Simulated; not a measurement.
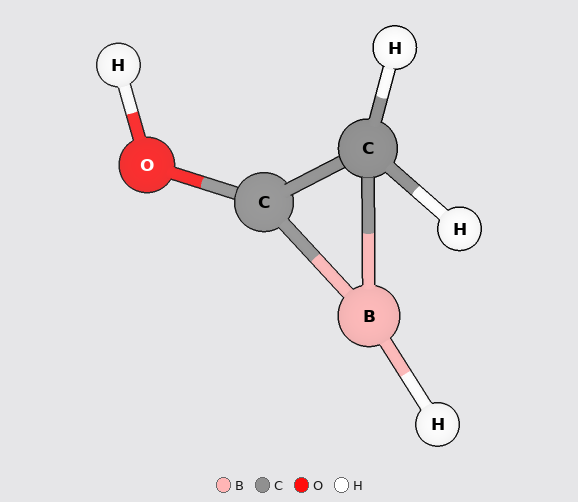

The species has charge +1 and is a spin singlet. The computed structure is the end point of a PBE-D4/def2-SVP optimisation. No frequency run is at hand to confirm it as a minimum. Properties computed with RKS PBE-D4/def2-SVP.

Q: What is the dispersion correction?

A: −8.9 kJ/mol.

Time and hardware: the run behind this (8 atoms in its input) took 25 s of wall time on 2 threads of Intel Xeon at 2.6 GHz. The host was shared, so the time is rough. The program was a development build.
